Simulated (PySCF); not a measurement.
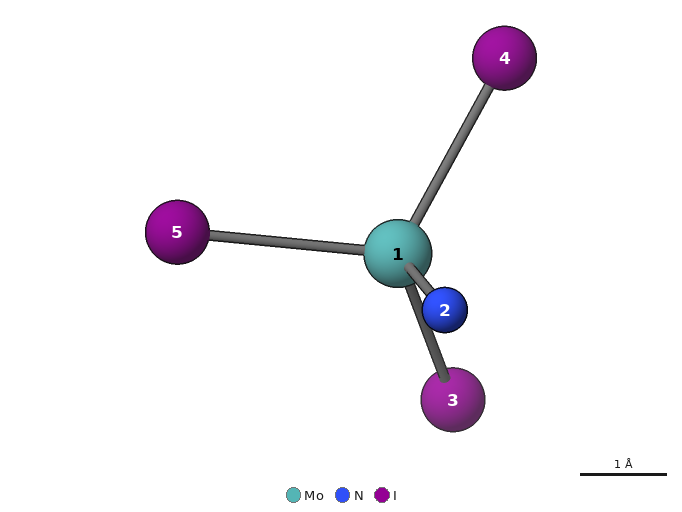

Charge 0, singlet. The geometry was computed by an optimisation with PBE/def2-SVP with core potentials.

Which atoms are bonded, and how long are the bonds?

```json
{"bond": "Mo1–N2", "length (Å)": "1.640"}
{"bond": "Mo1–I3", "length (Å)": "2.619"}
{"bond": "Mo1–I4", "length (Å)": "2.619"}
{"bond": "Mo1–I5", "length (Å)": "2.619"}
```

The search tried a few shapes and spins; others may lie lower.

The run behind this (5 atoms in its input) took 6.5 min on 2 threads of Intel Xeon at 2.5 GHz (Skylake/Cascade Lake). The host was shared, so the time is rough.
